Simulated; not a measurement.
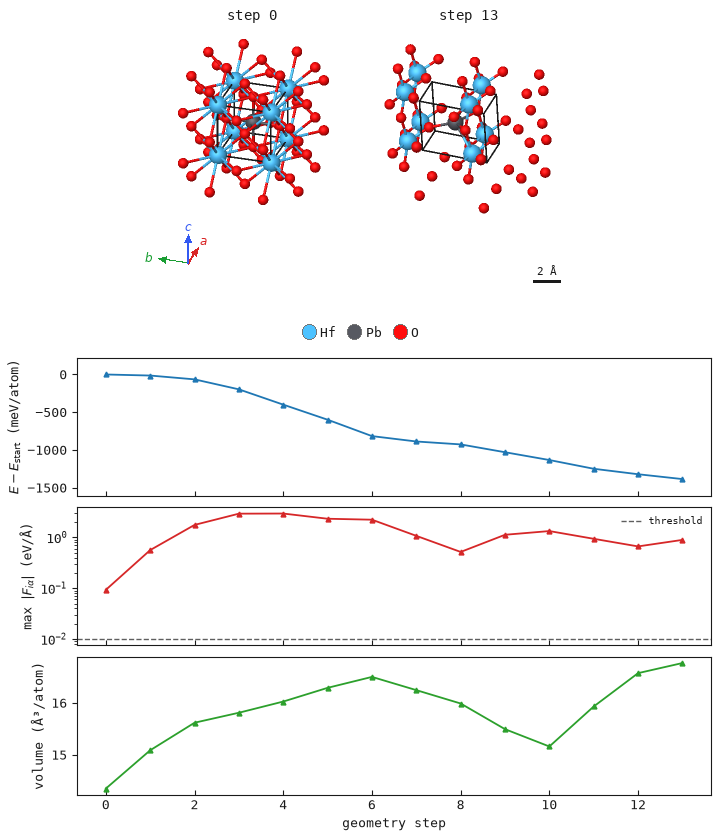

First and last geometry of a relaxation of a crystal of HfPbO3 (built on the CsCaCl3-8 type type), with the history of the run. Style: ball-and-stick. Shown: the cell of the calculation, from a free direction.

These are results of an electronic-structure code, DFT, PBEsol, plane waves, PAW, not measurements. (plane-wave cutoff 420 eV; k-point mesh 6 × 6 × 6; occupations fermi dirac; smearing width 0.03 eV; no spin polarisation; cell and atoms relaxed; force threshold 0.01 eV/Å; at most 120 steps)

### Read the history and describe the run.

The run was cut off at its time limit before the relaxation converged, so the last structure is only a point on the way. The atom that moves furthest relative to the cell is the Hf atom (1.42 Å along [1 3 1]). By element the largest moves are Hf 1.42 Å, O 1.02 Å, Pb 0.36 Å. The drawn cell changes as follows: a 4.154 → 3.979 Å (−4.2 %), b 4.155 → 5.104 Å (+22.8 %), c 4.157 → 4.229 Å (+1.7 %), α 90.0° → 87.1°, β 90.0° → 99.5°, γ 90.0° → 82.9°; the volume changes by +16.8 %. Some distances before and after: Hf–O 2.944 → 5.367 Å, Hf–O 2.951 → 5.249 Å, Hf–O 2.944 → 5.117 Å, Hf–O 2.959 → 4.612 Å. Bonds break, among them: O–Pb (2.08 → 3.16 Å). Bond angles that change, for instance: Pb–O–Pb 179.6° → 113.3°, O–Pb–O 179.6° → 113.3°, O–Hf–O 90.4° → 152.9°. Within 0.06 Å the space group is Pm-3m at the start and P1 at the end; at a tighter tolerance small leftover displacements or strains of the cell lower it. After 13 geometry steps the energy has fallen by 1385 meV per atom. Largest force component: 0.093 eV/Å at the start, 0.89 eV/Å at the end. Pressure: 5.83 GPa at the start and 2.63 GPa at the end.

The PBEsol relaxation behind this (5 atoms in its input) was stopped at its time limit after 9.4 min of wall time on 2 threads of Arm Neoverse N1, with a peak memory of 0.54 GiB. Command: `dft run input.yaml --threads 2 --pin off --max-ram 2211MiB --backend cpu --events-out ev --progress --plain --runs-dir out`. The host was shared, and the program was a development build.
